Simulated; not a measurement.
## Electronic structure of CH₃ClGaI in real space

```xyz
7

C    -0.3220    0.9202    0.3483
Ga    0.3542   -0.7856   -0.3069
Cl    2.4546   -1.1673   -0.4952
I    -1.1085   -2.6760   -0.9737
H    -1.0730    1.3055   -0.3426
H    -0.7977    0.7666    1.3188
H     0.4923    1.6366    0.4514
```

Geometry: PBE0-D4/def2-TZVP; core potentials replace the inner electrons of I.

Computed with RKS PBE0-D4/def2-TZVPP.

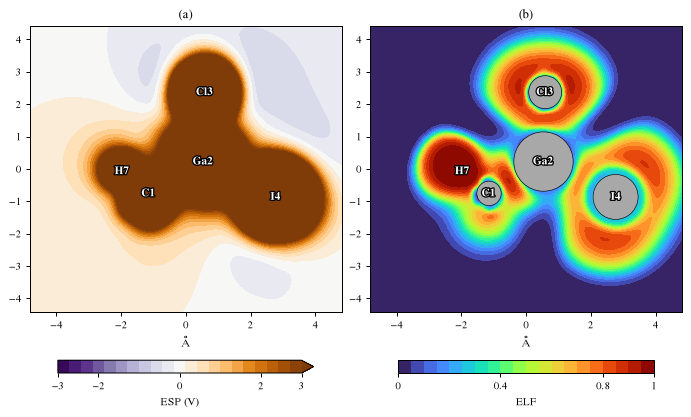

Figure 1. (a) electrostatic potential; (b) electron localisation function on the plane of atoms C1, Ga2 and I4. Grey discs cover the atomic cores in the ELF map.

Q: Interpret the plot.

A: The section cuts through C, Ga, Cl, I and H sites. C–Ga (1.95 Å): the ELF peaks at about 0.90 in the valence shell of C, 0.7 Å from its nucleus, and is about 0.55 at the midpoint. Ga–Cl (2.14 Å): the ELF peaks at about 0.80 in the valence shell of Cl, 0.9 Å from its nucleus, and is about 0.55 at the midpoint. Ga–I (2.48 Å): the ELF peaks at about 0.70 in the valence shell of I, 1.2 Å from its nucleus, and is about 0.70 at the midpoint. C–H (1.09 Å): the ELF climbs to about 1 towards the hydrogen, as it does in any bond to H; a covalent bond by its length. The ELF also peaks beside I4 and Cl3, away from the bonds: lone-pair regions. In this plane, outside the dense part of the molecule, the potential is most negative (−0.7 V) near Cl3.

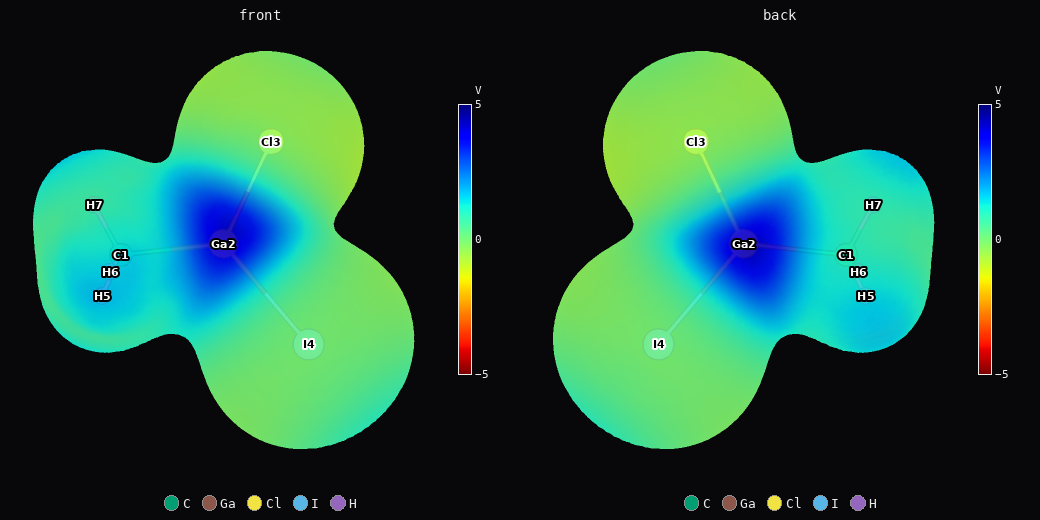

Figure 2. The electrostatic potential painted on the density surface at 0.004 e/bohr³, seen from the front and from behind; the colour scale runs from red (negative) to blue (positive).

Q: Where is the surface potential most negative and most positive?

A: The most negative region (about −0.7 V) lies over Cl3, the most positive (about +4.1 V) over Ga2. I4 shows a σ-hole: about +1.0 V at the tip opposite its bond, against about −0.1 V on its flanks.

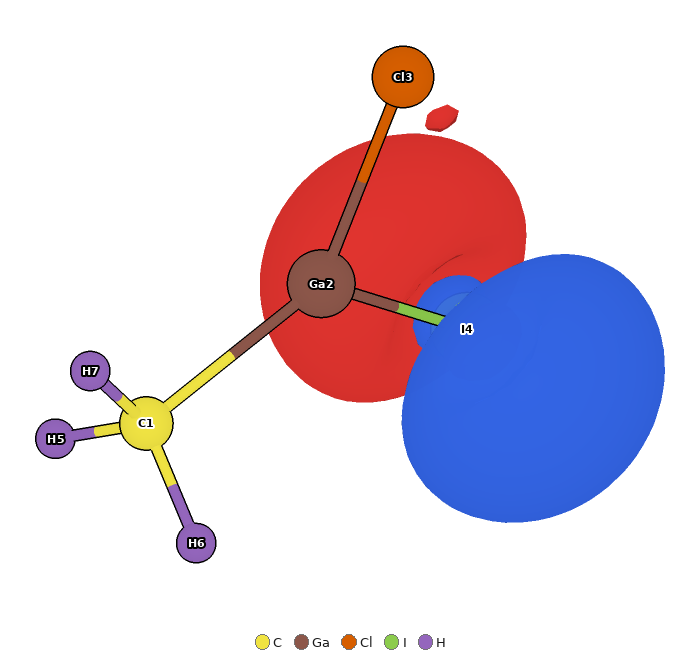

Figure 3. The HOMO−1 at ±0.15 Å⁻³ᐟ² (red and blue are the two phases), seen at an oblique angle.

Q: Describe this orbital and give its energy.

A: Its weight (Hirshfeld) is mainly on I4 (about 90 %) and Ga2 (about 10 %); largely a lone pair of I4. Its energy is −7.97 eV.

The PBE0-D4/def2-TZVPP single point behind this (7 atoms in its input) took 11 s of wall time on 2 threads (processor not recorded). Launch command: `dft run in.yaml --threads 2 --pin off --events-out ev --progress --plain --max-ram 20480MiB --backend cpu`. The program was a development build.
